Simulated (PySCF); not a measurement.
## Atomic calculation for O⁺

O⁺, configuration 1s2 2s2 2p2 3s1, multiplicity 2. Computed at this level: unrestricted wB97M-V, x2c-QZVPPall plus 1 even-tempered diffuse shell per l, spin-free X2C-1e, Gaussian nucleus (PySCF).

The input:
```python
from pyscf import gto, scf, dft, mp, cc
import basis_set_exchange as bse
mol = gto.M(atom="O 0 0 0", charge=1, spin=1, symmetry="D2h",
            basis=gto.basis.parse(bse.get_basis("x2c-QZVPPall", elements=["O"], fmt="nwchem", augment_diffuse=1)),
            nucmod="G")
mf = dft.UKS(mol, xc="WB97M_V").sfx2c1e()
mf.irrep_nelec = {'Ag': (2, 3), 'B1u': (1, 0), 'B2u': (1, 0)}
mf.kernel()
```

The script is an equivalent of what the driver set up; the driver started from orbitals of its own, so the log can be shorter than this script's would be, and it computed the properties (radii, ⟨L²⟩, response) afterwards. It held the occupations shell by shell, which the script's counts by irreducible representation don't always enforce.

The program's output (extracts):
```
damping factor = 0
level_shift factor = 0
DIIS = <class 'pyscf.scf.diis.CDIIS'>
diis_start_cycle = 1
diis_space = 10
diis_damp = 0
SCF conv_tol = 1e-09
SCF conv_tol_grad = None
number electrons alpha = 4  beta = 3
XC functionals = WB97M_V
    N. Mardirossian and M. Head-Gordon.,  J. Chem. Phys. 144, 214110 (2016)
NLC functional = WB97M_V
cycle= 1 E= -73.7714845141666  delta_E= -0.00529  |g|= 0.0241  |ddm|= 0.69
cycle= 2 E= -73.7717907625298  delta_E= -0.000306  |g|= 0.00302  |ddm|= 0.174
cycle= 3 E= -73.7717954433157  delta_E= -4.68e-06  |g|= 0.000597  |ddm|= 0.0165
cycle= 4 E= -73.7717956435408  delta_E= -2e-07  |g|= 5.81e-05  |ddm|= 0.00175
cycle= 5 E= -73.7717956493181  delta_E= -5.78e-09  |g|= 2.1e-05  |ddm|= 0.000267
cycle= 6 E= -73.7717956498969  delta_E= -5.79e-10  |g|= 4.3e-06  |ddm|= 4.67e-05
converged SCF energy = -73.7717956498969  <S^2> = 1.7512102  2S+1 = 2.8292828
```

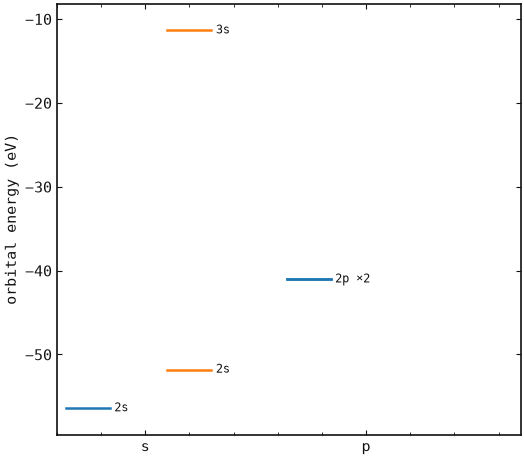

*Orbital energies of the mean field, from the top down to −56.4 eV, by angular momentum, α spin at the left of each column and β at the right; ×n counts the orbitals under one label. Empty levels that the record names by l alone aren't drawn.*

The highest filled orbital is 3s β at −11.4 eV, the lowest empty one p α at −29.6 eV.

Key numbers:

```tsv
quantity	value
outcome	converged
total energy	−73.771796 hartree
⟨S²⟩	1.751
⟨L²⟩	2.00
SCF iterations	6
hardware	1 CPU thread, shared host
CPU time	2.9 s (integrals apart)
```

Notes:

The driver held the occupations shell by shell, and empty p levels lie below the filled 3s. This is not the ground configuration of the species. ⟨S²⟩ is 1.75 where a pure state of this multiplicity has 0.75, so the determinant is spin-contaminated.
